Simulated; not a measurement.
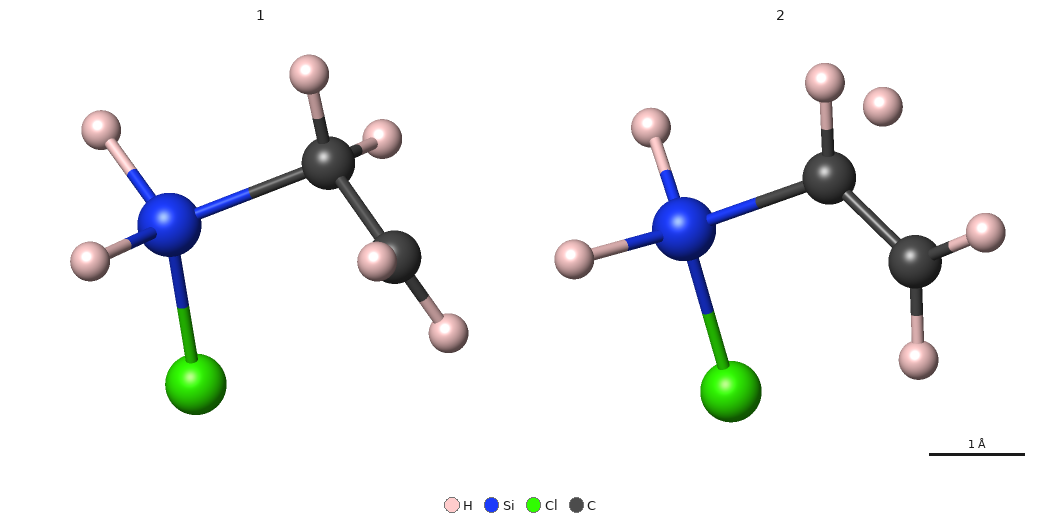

Two geometries of C2H6ClSi (multiplicity 2) (started from a transition state, displaced along its imaginary mode), drawn at one scale. One is the start of a relaxation, the other its converged end. Style: ball-and-stick. Shown at a tilt.

Level of theory: UKS PBE0-D4/def2-TZVP. Set-up: force threshold 0.005 eV/Å; at most 200 steps.

### Which one is relaxed?

Structure 1 is the relaxed one. The energy falls by 161.3 kJ/mol in 13 accepted moves (15 points after the start). Largest force component: 2 eV/Å at the start, 0.0032 eV/Å at the end. The line search rejected the trial steps at points 3, 9 of the run. The largest move after the best rigid fit is that of an H atom, 1.03 Å. Largest moves by element: H 1.03 Å, C 0.42 Å, Cl 0.22 Å, Si 0.07 Å. Near-neighbour distances that change, for instance: C–H 1.677 → 1.095 Å, C–C 1.372 → 1.473 Å, C–Si 1.860 → 1.883 Å, C–H 1.110 → 1.097 Å. New bonds form, among them: C–H (1.68 → 1.10 Å). Bond angles that change, for instance: Si–C–C 123.0° → 111.1°, Si–C–H 116.0° → 106.2°, C–Si–H 114.7° → 110.7°. Cost: 99 s on 8 threads of Intel Xeon @ 2.50GHz, on a shared host.
